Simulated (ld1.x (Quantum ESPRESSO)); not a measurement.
**Run report: Ho, pseudopotential generation**

- system: holmium (Ho, Z = 67), core [Kr] 4d10, reference valence 4f11 5s2 5p6 5d0 6s0.5 6p0 (an ion of charge +1.5), valence charge 21.
- method: ultrasoft potential, PBE, scalar-relativistic, made with ld1.x (Quantum ESPRESSO) 7.5

## Input file
```
 &input
   title='Ho', zed=67., rel=1, dft='PBE', iswitch=3,
   config='[Xe] 4f11 5d0 6s0.5 6p0',
   nld=4, rlderiv=4.20, eminld=-6.0, emaxld=5.0, deld=0.02
 /
 &inputp
   pseudotype=3, tm=.true., lloc=-1, rcloc=3.35,
   nlcc=.false.,
   which_augfun='PSQ', rmatch_augfun=1.25,
   file_pseudopw='Ho.UPF', file_wfcaegen='ae.wfc', file_wfcncgen='nc.wfc', file_beta='beta', file_chi='chi', file_wfcusgen='us.wfc'
 /
8
5S  1  0   2.00   0.00  1.65  1.95  0.0
6S  2  0   0.50   0.00  1.65  1.95  0.0
5P  2  1   6.00   0.00  1.84  1.94  0.0
6P  3  1   0.00   0.00  1.84  1.94  0.0
5D  3  2   0.00   0.00  3.10  3.85  0.0
5D  3  2   0.00  -0.05  3.10  3.85  0.0
4F  4  3  11.00   0.00  1.30  1.60  0.0
4F  4  3   0.00  -0.55  1.30  1.60  0.0
 &test
   configts(1)='4f11 5s2 5p6 5d0 6s0.5 6p0'
 /
```

## Input of the test run
```
 &input
   title='Ho', zed=67., rel=1, dft='PBE', iswitch=2,
   config='[Xe] 4f11 5d0 6s0.5 6p0'
 /
 &test
   file_pseudo='Ho.UPF', nconf=8,
   configts(1)='4f11 5s2 5p6 5d0 6s0.5 6p0',
   configts(2)='4f11 5s2 5p6 5d0 6s2 6p0',
   configts(3)='4f11 5s2 5p6 5d0 6s1 6p0',
   configts(4)='4f11 5s2 5p6 5d0 6s0 6p0',
   configts(5)='4f11 5s2 5p6 5d0.5 6s1.5 6p0',
   configts(6)='4f11 5s2 5p6 5d0 6s1.5 6p0',
   configts(7)='4f11 5s2 5p6 5d1 6s0 6p0',
   configts(8)='4f11 5s2 5p6 5d0 6s0 6p2'
 /
```

Hardware: 1 CPU thread, shared host.

Launched with:
```bash
ld1.x < Ho.in > Ho.out
```

## The program's output
```
     Program LD1 v.7.5
     --------------------------- All-electron run ----------------------------

     Ho
     scalar relativistic calculation

     atomic number is 67.00
     dft =PBE   lsd =0 sic =0 latt =0  beta=0.20 tr2=1.0E-14
     Exchange-correlation= PBE
                           (   1   4   3   4   0   0   0)
     mesh =1265 r(mesh) =  99.01857 a.u. xmin = -7.00 dx = 0.01250
     1 Ry =  13.60569312 eV, c = 137.03599908

     n l     nl                  e(Ry)          e(Ha)          e(eV)
     1 0     1S 1( 2.00)     -4079.9985     -2039.9992    -55511.2069
     2 0     2S 1( 2.00)      -683.0608      -341.5304     -9293.5161
     2 1     2P 1( 6.00)      -605.1627      -302.5813     -8233.6579
     3 0     3S 1( 2.00)      -153.1349       -76.5674     -2083.5064
     3 1     3P 1( 6.00)      -129.3349       -64.6674     -1759.6909
     4 0     4S 1( 2.00)       -30.8463       -15.4231      -419.6846
     4 1     4P 1( 6.00)       -23.0166       -11.5083      -313.1565
     3 2     3D 1(10.00)       -99.1601       -49.5800     -1349.1415
     5 0     5S 1( 2.00)        -4.4601        -2.2300       -60.6821
     5 1     5P 1( 6.00)        -2.6558        -1.3279       -36.1339
     4 2     4D 1(10.00)       -12.4456        -6.2228      -169.3317
     4 3     4F 1(11.00)        -0.9804        -0.4902       -13.3388
     5 2     5D 1( 0.00)        -0.7380        -0.3690       -10.0412
     6 0     6S 1( 0.50)        -0.8667        -0.4333       -11.7915
     6 1     6P 1( 0.00)        -0.5785        -0.2892        -7.8708

     final scf error:  3.6E-15 reached in  24 iterations

     Etot =  -25231.859980 Ry,  -12615.929990 Ha, -343296.943808 eV

     Ekin =   27291.200606 Ry,   13645.600303 Ha,  371315.700403 eV
     Encl =  -61789.643019 Ry,  -30894.821510 Ha, -840690.921102 eV
     Eh   =    9806.650223 Ry,    4903.325111 Ha,  133426.273498 eV
     Exc  =    -540.067789 Ry,    -270.033895 Ha,   -7347.996608 eV

     normalization and overlap integrals

     s(1S/1S) =  1.000000  <r> =   0.0207  <r2> =    0.0006  r(max) =   0.0132
     s(2S/2S) =  1.000000  <r> =   0.0881  <r2> =    0.0092  r(max) =   0.0749
     s(2P/2P) =  1.000000  <r> =   0.0781  <r2> =    0.0074  r(max) =   0.0605
     s(3S/3S) =  1.000000  <r> =   0.2298  <r2> =    0.0604  r(max) =   0.2113
     s(3P/3P) =  1.000000  <r> =   0.2289  <r2> =    0.0607  r(max) =   0.2086
     s(4S/4S) =  1.000000  <r> =   0.5188  <r2> =    0.3039  r(max) =   0.4821
     s(4P/4P) =  1.000000  <r> =   0.5501  <r2> =    0.3444  r(max) =   0.5068
     s(3D/3D) =  1.000000  <r> =   0.2079  <r2> =    0.0507  r(max) =   0.1687
     s(5S/5S) =  1.000000  <r> =   1.2762  <r2> =    1.8348  r(max) =   1.1420
     s(5P/5P) =  1.000000  <r> =   1.5141  <r2> =    2.6106  r(max) =   1.2941
     s(4D/4D) =  1.000000  <r> =   0.5965  <r2> =    0.4133  r(max) =   0.5261
     s(4F/4F) =  1.000000  <r> =   0.8463  <r2> =    0.9838  r(max) =   0.5261
     s(5D/5D) =  1.000000  <r> =   2.6127  <r2> =    8.1598  r(max) =   1.9548
     s(6S/6S) =  1.000000  <r> =   3.5170  <r2> =   13.8849  r(max) =   3.1044
     s(6P/6P) =  1.000000  <r> =   4.4673  <r2> =   22.3880  r(max) =   3.9366

     ------------------------ End of All-electron run ------------------------

     --------------------- Generating US pseudopotential ---------------------

      Generating local potential from pseudized AE potential:
      Matching radius rcloc =   3.3500

      Local pseudo, rcloc= 3.388 Estimated cut-off energy=     1.99 Ry
      Wfc-us  5S rcutus= 1.955  Estimated cut-off energy=    14.22 Ry
      Wfc-us  6S rcutus= 1.955  Estimated cut-off energy=    28.38 Ry
      Wfc-us  5P rcutus= 1.955  Estimated cut-off energy=    21.48 Ry
      Wfc-us  6P rcutus= 1.955  Estimated cut-off energy=    34.75 Ry
      Wfc-us  5D rcutus= 3.839  Estimated cut-off energy=     8.01 Ry
      Wfc-us  5D rcutus= 3.839  Estimated cut-off energy=    14.59 Ry
      Wfc-us  4F rcutus= 1.600  Estimated cut-off energy=    62.45 Ry
      Wfc-us  4F rcutus= 1.600  Estimated cut-off energy=    79.53 Ry

     Q pseudized with Bessel functions
     Expected ecutrho=     360.4885 due to l1=  3   l2=  3

     ------------------- End of pseudopotential generation -------------------

     --------------------------- All-electron run ----------------------------

     Ho
     scalar relativistic calculation

     atomic number is 67.00
     dft =PBE   lsd =0 sic =0 latt =0  beta=0.20 tr2=1.0E-14
     Exchange-correlation= PBE
                           (   1   4   3   4   0   0   0)
     mesh =1265 r(mesh) =  99.01857 a.u. xmin = -7.00 dx = 0.01250
     1 Ry =  13.60569312 eV, c = 137.03599908

     n l     nl                  e(Ry)          e(Ha)          e(eV)
     1 0     1S 1( 2.00)     -4079.9985     -2039.9992    -55511.2069
     2 0     2S 1( 2.00)      -683.0608      -341.5304     -9293.5161
     2 1     2P 1( 6.00)      -605.1627      -302.5813     -8233.6579
     3 0     3S 1( 2.00)      -153.1349       -76.5674     -2083.5064
     3 1     3P 1( 6.00)      -129.3349       -64.6674     -1759.6909
     4 0     4S 1( 2.00)       -30.8463       -15.4231      -419.6846
     4 1     4P 1( 6.00)       -23.0166       -11.5083      -313.1565
     3 2     3D 1(10.00)       -99.1601       -49.5800     -1349.1415
     5 0     5S 1( 2.00)        -4.4601        -2.2300       -60.6821
     5 1     5P 1( 6.00)        -2.6558        -1.3279       -36.1339
     4 2     4D 1(10.00)       -12.4456        -6.2228      -169.3317
     4 3     4F 1(11.00)        -0.9804        -0.4902       -13.3388
     5 2     5D 1( 0.00)        -0.7380        -0.3690       -10.0412
     6 0     6S 1( 0.50)        -0.8667        -0.4333       -11.7915
     6 1     6P 1( 0.00)        -0.5785        -0.2892        -7.8708

     final scf error:  3.6E-15 reached in  24 iterations

     Etot =  -25231.859980 Ry,  -12615.929990 Ha, -343296.943808 eV

     Ekin =   27291.200606 Ry,   13645.600303 Ha,  371315.700403 eV
     Encl =  -61789.643019 Ry,  -30894.821510 Ha, -840690.921102 eV
     Eh   =    9806.650223 Ry,    4903.325111 Ha,  133426.273498 eV
     Exc  =    -540.067789 Ry,    -270.033895 Ha,   -7347.996608 eV

     normalization and overlap integrals

     s(1S/1S) =  1.000000  <r> =   0.0207  <r2> =    0.0006  r(max) =   0.0132
     s(2S/2S) =  1.000000  <r> =   0.0881  <r2> =    0.0092  r(max) =   0.0749
     s(2P/2P) =  1.000000  <r> =   0.0781  <r2> =    0.0074  r(max) =   0.0605
     s(3S/3S) =  1.000000  <r> =   0.2298  <r2> =    0.0604  r(max) =   0.2113
     s(3P/3P) =  1.000000  <r> =   0.2289  <r2> =    0.0607  r(max) =   0.2086
     s(4S/4S) =  1.000000  <r> =   0.5188  <r2> =    0.3039  r(max) =   0.4821
     s(4P/4P) =  1.000000  <r> =   0.5501  <r2> =    0.3444  r(max) =   0.5068
     s(3D/3D) =  1.000000  <r> =   0.2079  <r2> =    0.0507  r(max) =   0.1687
     s(5S/5S) =  1.000000  <r> =   1.2762  <r2> =    1.8348  r(max) =   1.1420
     s(5P/5P) =  1.000000  <r> =   1.5141  <r2> =    2.6106  r(max) =   1.2941
     s(4D/4D) =  1.000000  <r> =   0.5965  <r2> =    0.4133  r(max) =   0.5261
     s(4F/4F) =  1.000000  <r> =   0.8463  <r2> =    0.9838  r(max) =   0.5261
     s(5D/5D) =  1.000000  <r> =   2.6127  <r2> =    8.1598  r(max) =   1.9548
     s(6S/6S) =  1.000000  <r> =   3.5170  <r2> =   13.8849  r(max) =   3.1044
     s(6P/6P) =  1.000000  <r> =   4.4673  <r2> =   22.3880  r(max) =   3.9366

     ------------------------ End of All-electron run ------------------------

     Computing logarithmic derivative in   4.21680
     Computing logarithmic derivative in   4.21680
     Computing the partial wave expansion
     R is outside the sphere for l=    0 j= 0.00
     R is outside the sphere for l=    0 j= 0.00
     R is outside the sphere for l=    1 j= 0.00
     R is outside the sphere for l=    1 j= 0.00
     R is outside the sphere for l=    2 j= 0.00
     R is outside the sphere for l=    2 j= 0.00
     R is outside the sphere for l=    3 j= 0.00
     R is outside the sphere for l=    3 j= 0.00

     ---------------------- Testing the pseudopotential ----------------------

     Ho
     scalar relativistic calculation

     atomic number is 67.00   valence charge is 21.00
     dft =PBE   lsd =0 sic =0 latt =0  beta=0.20 tr2=1.0E-14
     mesh =1265 r(mesh) =  99.01857 xmin = -7.00 dx = 0.01250

     n l     nl             e AE (Ry)        e PS (Ry)    De AE-PS (Ry)
     4 3     4F   1(11.00)       -0.98038       -0.98037       -0.00001
     1 0     5S   1( 2.00)       -4.46005       -4.46004       -0.00001
     2 1     5P   1( 6.00)       -2.65579       -2.65578       -0.00001
     3 2     5D   1( 0.00)       -0.73801       -0.73801       -0.00000
     2 0     6S   1( 0.50)       -0.86666       -0.86666       -0.00000
     3 1     6P   1( 0.00)       -0.57850       -0.57849       -0.00000

     eps = 8.8E-15  iter =  4

     Etot =  -25231.859980 Ry,  -12615.929990 Ha, -343296.943808 eV
     Etotps =  -331.367598 Ry,    -165.683799 Ha,   -4508.485845 eV

     Ekin =      59.794036 Ry,      29.897018 Ha,     813.539299 eV
     Encl =    -630.208422 Ry,    -315.104211 Ha,   -8574.422398 eV
     Ehrt =     305.014771 Ry,     152.507385 Ha,    4149.937366 eV
     Ecxc =     -31.696548 Ry,     -15.848274 Ha,    -431.253507 eV
     Epseu=     -34.271433 Ry,     -17.135717 Ha,    -466.286605 eV

     ---------------------- End of pseudopotential test ----------------------
```

## Output of the test run (extracts)
```
     ---------------------- Testing the pseudopotential ----------------------

     Ho
     scalar relativistic calculation

     atomic number is 67.00   valence charge is 21.00
     dft =PBE   lsd =0 sic =0 latt =0  beta=0.20 tr2=1.0E-14
     mesh =1265 r(mesh) =  99.01857 xmin = -7.00 dx = 0.01250

     n l     nl             e AE (Ry)        e PS (Ry)    De AE-PS (Ry)
     4 3     4F   1(11.00)       -0.98038       -0.98037       -0.00001
     1 0     5S   1( 2.00)       -4.46005       -4.46004       -0.00001
     2 1     5P   1( 6.00)       -2.65579       -2.65578       -0.00001
     3 2     5D   1( 0.00)       -0.73801       -0.73801       -0.00000
     2 0     6S   1( 0.50)       -0.86666       -0.86666       -0.00000
     3 1     6P   1( 0.00)       -0.57850       -0.57849       -0.00000

     eps = 8.7E-15  iter =  4

     Etot =  -25231.859980 Ry,  -12615.929990 Ha, -343296.943808 eV
     Etotps =  -331.367598 Ry,    -165.683799 Ha,   -4508.485845 eV

     Ekin =      59.794036 Ry,      29.897018 Ha,     813.539299 eV
     Encl =    -630.208422 Ry,    -315.104211 Ha,   -8574.422398 eV
     Ehrt =     305.014771 Ry,     152.507385 Ha,    4149.937366 eV
     Ecxc =     -31.696548 Ry,     -15.848274 Ha,    -431.253507 eV
     Epseu=     -34.271433 Ry,     -17.135717 Ha,    -466.286605 eV

     ---------------------- End of pseudopotential test ----------------------

     ---------------------- Testing the pseudopotential ----------------------

     Ho
     scalar relativistic calculation

     atomic number is 67.00   valence charge is 21.00
     dft =PBE   lsd =0 sic =0 latt =0  beta=0.20 tr2=1.0E-14
     mesh =1265 r(mesh) =  99.01857 xmin = -7.00 dx = 0.01250

     n l     nl             e AE (Ry)        e PS (Ry)    De AE-PS (Ry)
     4 3     4F   1(11.00)       -0.23094       -0.23295        0.00201
     1 0     5S   1( 2.00)       -3.70252       -3.70092       -0.00160
     2 1     5P   1( 6.00)       -1.90109       -1.90008       -0.00101
     3 2     5D   1( 0.00)       -0.07655       -0.08645        0.00990  !
     2 0     6S   1( 2.00)       -0.27842       -0.27837       -0.00005
     3 1     6P   1( 0.00)       -0.08425       -0.08426        0.00001

     eps = 3.0E-15  iter = 10

     Etot =  -25232.704068 Ry,  -12616.352034 Ha, -343308.428208 eV
     Etotps =  -332.211929 Ry,    -166.105965 Ha,   -4519.973562 eV
     dEtot_ae =      -0.844088 Ry
     dEtot_ps =      -0.844332 Ry,   Delta E=       0.000244 Ry

     Ekin =      60.668335 Ry,      30.334167 Ha,     825.434747 eV
     Encl =    -646.063284 Ry,    -323.031642 Ha,   -8790.138783 eV
     Ehrt =     320.141824 Ry,     160.070912 Ha,    4355.751415 eV
     Ecxc =     -32.132036 Ry,     -16.066018 Ha,    -437.178618 eV
     Epseu=     -34.826768 Ry,     -17.413384 Ha,    -473.842321 eV

     ---------------------- End of pseudopotential test ----------------------

     ---------------------- Testing the pseudopotential ----------------------

     Ho
     scalar relativistic calculation

     atomic number is 67.00   valence charge is 21.00
     dft =PBE   lsd =0 sic =0 latt =0  beta=0.20 tr2=1.0E-14
     mesh =1265 r(mesh) =  99.01857 xmin = -7.00 dx = 0.01250

     n l     nl             e AE (Ry)        e PS (Ry)    De AE-PS (Ry)
     4 3     4F   1(11.00)       -0.70925       -0.71002        0.00077
     1 0     5S   1( 2.00)       -4.18590       -4.18521       -0.00069
     2 1     5P   1( 6.00)       -2.38334       -2.38290       -0.00044
     3 2     5D   1( 0.00)       -0.49731       -0.50201        0.00471
     2 0     6S   1( 1.00)       -0.65789       -0.65783       -0.00006
     3 1     6P   1( 0.00)       -0.40079       -0.40076       -0.00003

     eps = 1.0E-15  iter =  9

     Etot =  -25232.240386 Ry,  -12616.120193 Ha, -343302.119494 eV
     Etotps =  -331.748136 Ry,    -165.874068 Ha,   -4513.663336 eV
     dEtot_ae =      -0.380406 Ry
     dEtot_ps =      -0.380539 Ry,   Delta E=       0.000133 Ry

     Ekin =      60.197546 Ry,      30.098773 Ha,     819.029344 eV
     Encl =    -635.947917 Ry,    -317.973958 Ha,   -8652.512201 eV
     Ehrt =     310.374773 Ry,     155.187386 Ha,    4222.863913 eV
     Ecxc =     -31.846038 Ry,     -15.923019 Ha,    -433.287414 eV
     Epseu=     -34.526501 Ry,     -17.263251 Ha,    -469.756979 eV

     ---------------------- End of pseudopotential test ----------------------

     ---------------------- Testing the pseudopotential ----------------------

     Ho
     scalar relativistic calculation

     atomic number is 67.00   valence charge is 21.00
     dft =PBE   lsd =0 sic =0 latt =0  beta=0.20 tr2=1.0E-14
     mesh =1265 r(mesh) =  99.01857 xmin = -7.00 dx = 0.01250

     n l     nl             e AE (Ry)        e PS (Ry)    De AE-PS (Ry)
     4 3     4F   1(11.00)       -1.26996       -1.26902       -0.00094
     1 0     5S   1( 2.00)       -4.75287       -4.75365        0.00079
     2 1     5P   1( 6.00)       -2.94598       -2.94647        0.00049
     3 2     5D   1( 0.00)       -0.99377       -0.98820       -0.00557  !
     2 0     6S   1( 0.00)       -1.08035       -1.08045        0.00011
     3 1     6P   1( 0.00)       -0.75086       -0.75099        0.00013

     eps = 5.6E-15  iter =  7

     Etot =  -25231.372311 Ry,  -12615.686156 Ha, -343290.308738 eV
     Etotps =  -330.879720 Ry,    -165.439860 Ha,   -4501.847932 eV
     dEtot_ae =       0.487669 Ry
     dEtot_ps =       0.487878 Ry,   Delta E=      -0.000209 Ry

     Ekin =      59.263009 Ry,      29.631505 Ha,     806.314316 eV
     Encl =    -624.075133 Ry,    -312.037566 Ha,   -8490.974739 eV
     Ehrt =     299.414401 Ry,     149.707200 Ha,    4073.740451 eV
     Ecxc =     -31.546745 Ry,     -15.773373 Ha,    -429.215337 eV
     Epseu=     -33.935252 Ry,     -16.967626 Ha,    -461.712624 eV

     ---------------------- End of pseudopotential test ----------------------
```

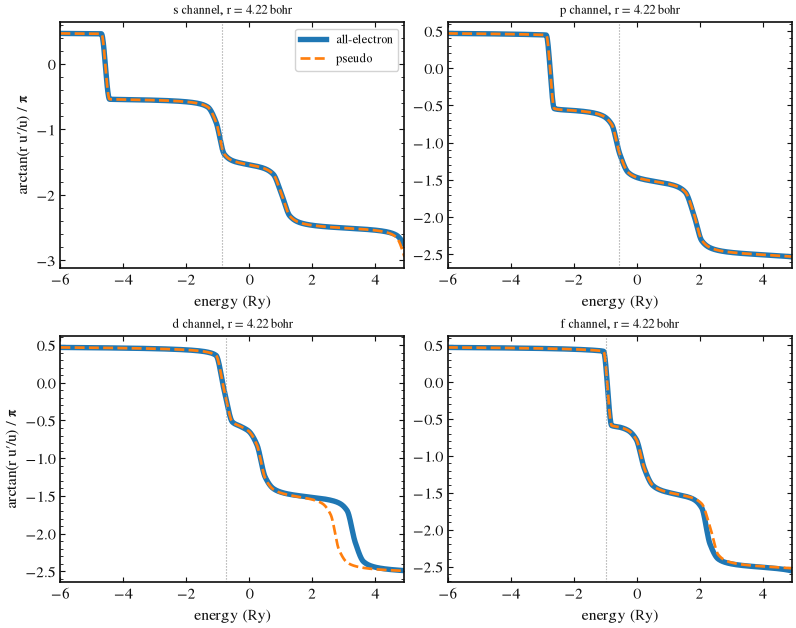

Fig. 1: Unwrapped phase arctan(r u′/u) in units of π against energy, all-electron (solid) and pseudo (dashed); the pseudo phase is matched to the all-electron one at the reference energy. Here u = r R(r). A near-vertical step is a level narrower than the spacing of the points behind the curves. The dotted line marks the reference energy of the channel.

- Ghost states: Going away from the reference energies, the phases part by more than π/2 in: d at about 2.8 Ry (above its reference energy, pseudo phase lower). Such a step is either a state that only one of the two atoms has or an ordinary level shifted in energy. The separate test gives: no ghost state below the valence levels in the s, p, d, f channels.
- Range over which the phases agree within 0.05 rad: s: up to about 4.5 Ry; p: up to about 1.8 Ry; d: up to about 1.6 Ry; f: up to about 1.8 Ry.

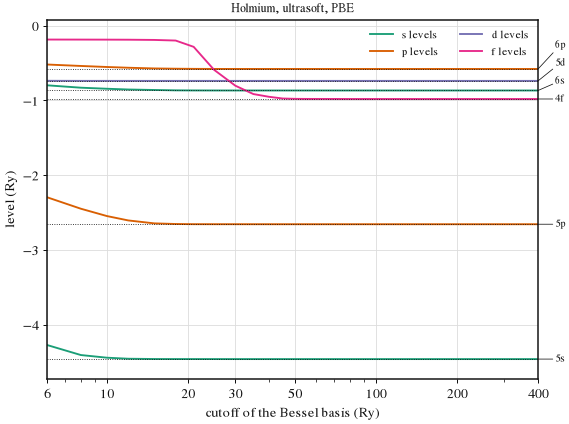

Fig. 2: The pseudo-atom Hamiltonian at the reference potential is diagonalised in spherical Bessel functions (20 bohr box) up to the cutoff. Curves: the lowest levels of each channel that holds a bound state. Dotted lines: the all-electron valence levels.

- Ghost states: no ghost state below the valence levels in the s, p, d, f channels. The curves of the valence states settle on the dotted lines.
- All-electron valence levels: 5s: -4.5 Ry; 6s: -0.87 Ry; 5p: -2.66 Ry; 6p: -0.58 Ry; 5d: -0.74 Ry; 4f: -0.98 Ry.

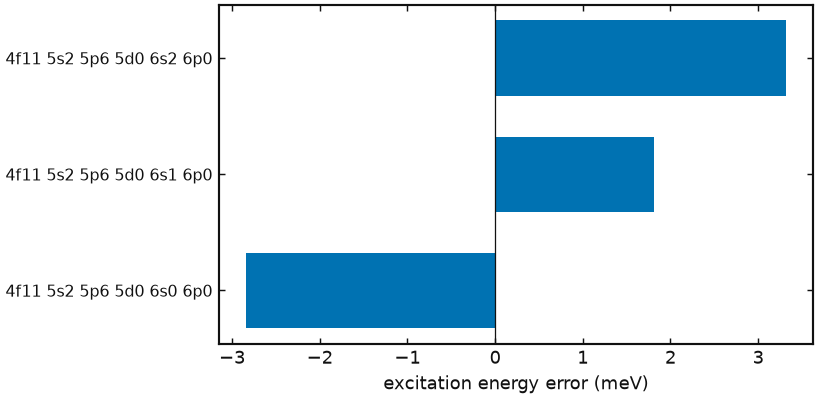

Fig. 3: Errors, all-electron minus pseudo, of the energies of valence configurations relative to the unpolarised reference 4f11 5s2 5p6 5d0 6s0.5 6p0. Not all tests gave a result: test run stopped at test 4 of 7 (negative rho).

- Worst configuration: 4f11 5s2 5p6 5d0 6s2 6p0 (neutral): the error is +3.3 meV on an all-electron energy of -11.48 eV relative to the reference, or 0.029 %.
- Configurations within 10 meV and within 50 meV: 3 and 3 of 3.

## Summary

- outcome: generated
- cutoffs needed: 60 Ry and 90 Ry (the cutoffs, on a coarse ladder, from which the occupation-weighted sum of valence levels, in a spherical-Bessel basis at the reference potential, stays within 10 and 1 mRy of its value at 400 Ry); ghost states and empty shells don't enter this sum
- ghost test: no ghost state below the valence levels in the s, p, d, f channels (spherical-Bessel basis up to 400 Ry, 20 bohr box)
- configuration tests: test run stopped at test 4 of 7 (negative rho)
- lowest eigenvalue of the overlap operator S in a Bessel basis (separate test): 0.18 (d channel)
- density cutoff estimated by the generator: 360 Ry
- largest excitation error among the tests solved: +3.3 meV (all-electron minus pseudo) for 4f11 5s2 5p6 5d0 6s2 6p0
- range over which the phases arctan(r u′/u) at the test radius agree within 0.05 rad (a looser test near the poles than one of phase shifts): s: up to about 4.5 Ry; p: up to about 1.8 Ry; d: up to about 1.6 Ry; f: up to about 1.8 Ry
- wall time: 3.7 s
